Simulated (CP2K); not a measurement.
# GeCl2 (germanium dichloride) at PBE/TZV2P-MOLOPT-PBE-GTH (core potential)

Aim: the energy change on altering one bond length of GeCl2 (germanium dichloride) at PBE/TZV2P-MOLOPT-PBE-GTH (core potential), from 2 runs. 

Program for the calculation: CP2K 2026.2.

### Step 1. The structure to begin with

GeCl2: 3 atoms, total charge 0, spin state singlet. SMILES: `Cl[Ge]Cl`. The coordinates come from a PBE0-D4/def2-TZVP relaxation.

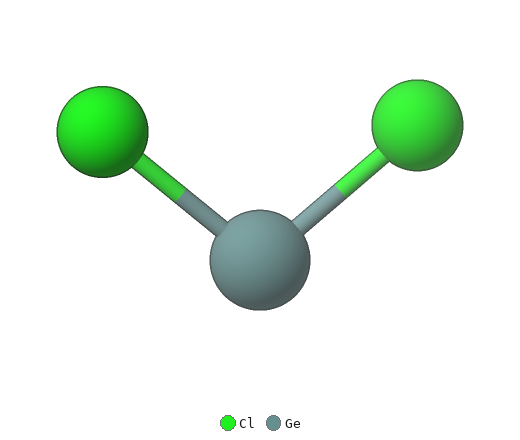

The structure, seen from a chosen angle (chlorine green, germanium teal).

### Step 2. The energy at PBE/TZV2P-MOLOPT-PBE-GTH (core potential)

Input file molecule.xyz:

```xyz
3

Cl    -0.065420    -1.681680     0.422740
Ge    -0.421210     0.067170    -0.832020
Cl     0.486630     1.614500     0.409270
```

Input file calc.inp:

```
&GLOBAL
    PROJECT_NAME calc
    RUN_TYPE ENERGY
    PRINT_LEVEL MEDIUM
&END
&FORCE_EVAL
    METHOD QS
    &DFT
        BASIS_SET_FILE_NAME BASIS_MOLOPT_UZH
        POTENTIAL_FILE_NAME POTENTIAL_UZH
        &QS
            METHOD GPW
            EPS_DEFAULT 1.0E-10
        &END
        &MGRID
            CUTOFF 400
            REL_CUTOFF 50
            NGRIDS 4
        &END
        ! cluster boundary conditions
        &POISSON
            PERIODIC NONE
            POISSON_SOLVER MULTIPOLE
        &END
        ! SCF settings
        &SCF
            SCF_GUESS ATOMIC
            EPS_SCF 1.0E-06
            MAX_SCF 150
            ADDED_MOS 10
            &DIAGONALIZATION
                ALGORITHM STANDARD
            &END
            &MIXING
                METHOD BROYDEN_MIXING
                ALPHA 0.3
                NBUFFER 8
            &END
        &END
        &XC
            &XC_FUNCTIONAL PBE
            &END
        &END
        ! extra output
        &PRINT
            &MOMENTS
                PERIODIC F
                REFERENCE COM
                MAX_MOMENT 1
            &END
            &MO ON
                ENERGIES T
                OCCUPATION_NUMBERS T
                NDIGITS 6
                &EACH
                    QS_SCF 0
                &END
                ADD_LAST NUMERIC
            &END
            &HIRSHFELD OFF
            &END
        &END
    &END
    ! atoms, cell and kinds
    &SUBSYS
        ! vacuum box
        &CELL
            ABC 7.9 10.3 8.3
            PERIODIC NONE
        &END
        &TOPOLOGY
            COORD_FILE_NAME molecule.xyz
            COORD_FILE_FORMAT XYZ
            &CENTER_COORDINATES
            &END
        &END
        &KIND Cl
            BASIS_SET TZV2P-MOLOPT-PBE-GTH-q7
            POTENTIAL GTH-PBE-q7
        &END
        &KIND Ge
            BASIS_SET TZV2P-MOLOPT-PBE-GTH-q4
            POTENTIAL GTH-PBE-q4
        &END
    &END
&END
```

Launch:

```bash
$ OMP_NUM_THREADS=1 cp2k.psmp -i calc.inp -o calc.out
```

Output:

```text
CP2K| version string:                                       CP2K version 2026.2
[...]
 GLOBAL| Method name                                                        CP2K
[...]
 GLOBAL| Run type                                                         ENERGY
[...]
 DFT| Spin restricted Kohn-Sham (RKS) calculation                            RKS
 DFT| Multiplicity                                                             1
[...]
 DFT| Charge                                                                   0
[...]
 FUNCTIONAL| PBE:
 QS| Method:                                                                 GPW
[...]
 QS| Density cutoff [a.u.]:                                                200.0
[...]
 QS| Relative density cutoff [a.u.]:                                        25.0
[...]
                             - Atoms:                                          3
[...]
                             - Spherical basis functions:                     87
[...]
 Number of electrons:                                                         18
[...]
     1 NoMix/Diag. 0.30E+00    1.7     0.39897862       -33.8537374958 -3.39E+01
[...]
    19 Broy./Diag. 0.30E+00    2.0     0.00000027       -33.9326114126 -1.66E-07
  *** SCF run converged in    19 steps ***
[...]
  Overlap energy of the core charge distribution:               0.00000001668720
  Self energy of the core charge distribution:                -75.75486223644886
  Core Hamiltonian energy:                                     17.29777827774133
  Hartree energy:                                              31.43602555164044
  Exchange-correlation energy:                                 -6.91155302224040
  Total energy:                                               -33.93261141262028
[...]
                     Mulliken Population Analysis
 #  Atom  Element  Kind  Atomic population                           Net charge
       1     Cl       1          7.282716                             -0.282716
       2     Ge       2          3.434068                              0.565932
       3     Cl       1          7.283217                             -0.283217
 # Total charge                             18.000000                 -0.000000
[...]
  Dipole moment [Debye]
    X= -0.8930767E+00 Y=  0.1423060E+00 Z= -0.1749936E+01  Total=      1.9697999
 ENERGY| Total FORCE_EVAL ( QS ) energy [hartree]            -33.932611412620275
[...]
```

It took 38 s on 1 thread of Intel Xeon Platinum 8259CL at 2.50GHz (Skylake/Cascade Lake), shared host; peak memory 0.97 GiB.

### Step 3. The distorted shape at the same level

Input file molecule.inp:

```
&GLOBAL
 PROJECT_NAME molecule
 RUN_TYPE ENERGY
 PRINT_LEVEL MEDIUM
&END GLOBAL

&FORCE_EVAL
 METHOD QUICKSTEP
 &DFT
  BASIS_SET_FILE_NAME BASIS_MOLOPT_UZH
  POTENTIAL_FILE_NAME POTENTIAL_UZH
  &QS
   METHOD GPW
   EPS_DEFAULT 1.0E-10
  &END QS
  &MGRID
   CUTOFF 400
   REL_CUTOFF 50
   NGRIDS 4
  &END MGRID
  &POISSON
   PERIODIC NONE
   POISSON_SOLVER MULTIPOLE
  &END POISSON
  &SCF
   SCF_GUESS ATOMIC
   EPS_SCF 1.0E-06
   MAX_SCF 100
   ADDED_MOS 3
   &DIAGONALIZATION
    ALGORITHM STANDARD
   &END DIAGONALIZATION
   &MIXING
    METHOD BROYDEN_MIXING
    ALPHA 0.3
    NBUFFER 8
   &END MIXING
  &END SCF
  # functional
  &XC
   &XC_FUNCTIONAL PBE
   &END XC_FUNCTIONAL
  &END XC
  &PRINT
   &MOMENTS
    PERIODIC F
    REFERENCE COM
    MAX_MOMENT 1
   &END MOMENTS
   &MO ON
    ENERGIES T
    OCCUPATION_NUMBERS T
    NDIGITS 6
    &EACH
     QS_SCF 0
    &END EACH
    ADD_LAST NUMERIC
   &END MO
   &HIRSHFELD OFF
   &END HIRSHFELD
  &END PRINT
 &END DFT
 # atoms, cell and kinds
 &SUBSYS
  &CELL
   ABC 7.9 11.7 9.3
   PERIODIC NONE
  &END CELL
  &COORD
   SCALED T
   Cl   0.52360734   0.29934868   0.62142763
   Ge   0.44254177   0.56840090   0.37857237
   Cl   0.55745823   0.70065132   0.51204441
  &END COORD
  &KIND Cl
   BASIS_SET TZV2P-MOLOPT-PBE-GTH-q7
   POTENTIAL GTH-PBE-q7
  &END KIND
  &KIND Ge
   BASIS_SET TZV2P-MOLOPT-PBE-GTH-q4
   POTENTIAL GTH-PBE-q4
  &END KIND
 &END SUBSYS
&END FORCE_EVAL
```

Launch:

```bash
$ OMP_NUM_THREADS=1 cp2k.psmp -i molecule.inp -o molecule.out
```

Output:

```text
CP2K| version string:                                       CP2K version 2026.2
[...]
 GLOBAL| Method name                                                        CP2K
[...]
 GLOBAL| Run type                                                         ENERGY
[...]
 DFT| Spin restricted Kohn-Sham (RKS) calculation                            RKS
 DFT| Multiplicity                                                             1
[...]
 DFT| Charge                                                                   0
[...]
 FUNCTIONAL| PBE:
 QS| Method:                                                                 GPW
[...]
 QS| Density cutoff [a.u.]:                                                200.0
[...]
 QS| Relative density cutoff [a.u.]:                                        25.0
[...]
                             - Atoms:                                          3
[...]
                             - Spherical basis functions:                     87
[...]
 Number of electrons:                                                         18
[...]
     1 NoMix/Diag. 0.30E+00    2.3     0.38741670       -33.7108428376 -3.37E+01
[...]
    31 Broy./Diag. 0.30E+00    2.9     0.00000062       -33.8245977641 -1.20E-06
  *** SCF run converged in    31 steps ***
[...]
  Overlap energy of the core charge distribution:               0.00000000834840
  Self energy of the core charge distribution:                -75.75486223644886
  Core Hamiltonian energy:                                     17.07987483347768
  Hartree energy:                                              31.63777451686306
  Exchange-correlation energy:                                 -6.78738488637317
  Total energy:                                               -33.82459776413289
[...]
                     Mulliken Population Analysis
 #  Atom  Element  Kind  Atomic population                           Net charge
       1     Cl       1          7.449397                             -0.449397
       2     Ge       2          3.369323                              0.630677
       3     Cl       1          7.181281                             -0.181281
 # Total charge                             18.000000                 -0.000000
[...]
  Dipole moment [Debye]
    X= -0.1700314E+01 Y=  0.6309515E+01 Z= -0.5304428E+01  Total=      8.4165318
 ENERGY| Total FORCE_EVAL ( QS ) energy [hartree]            -33.824597764132889
[...]
```

Run time: 92 s. Hardware: 1 thread of Intel Xeon Platinum 8259CL at 2.50GHz (Skylake/Cascade Lake), shared host; peak memory 1.3 GiB.

### Step 4. Outcome

Level: PBE/TZV2P-MOLOPT-PBE-GTH (core potential).

| quantity | value |
| --- | --- |
| first shape: total energy | -33.93261 Eh |
| first shape: dipole moment | 1.97 D |
| first shape: HOMO energy | -6.98 eV |
| first shape: LUMO energy | -3.69 eV |
| first shape: HOMO–LUMO gap | 3.30 eV |
| distorted shape: total energy | -33.82460 Eh |
| distorted shape: dipole moment | 8.42 D |
| distorted shape: HOMO energy | -5.42 eV |
| distorted shape: LUMO energy | -5.25 eV |
| distorted shape: HOMO–LUMO gap | 0.17 eV |
| energy change with the Cl1–Ge2 bond stretched from 2.182 to 3.927 Å | 2.939 eV |

**Reading.** One bond (distorted shape) is far stretched, which a spin-restricted single reference describes badly; a broken-symmetry solution may lie lower. With the Cl1–Ge2 bond stretched from 2.182 to 3.927 Å the energy rises by 2.94 eV (68 kcal/mol). The first shape isn't relaxed at this level, so the change isn't measured from a minimum. A restricted reference can't describe the breaking bond well at this length.
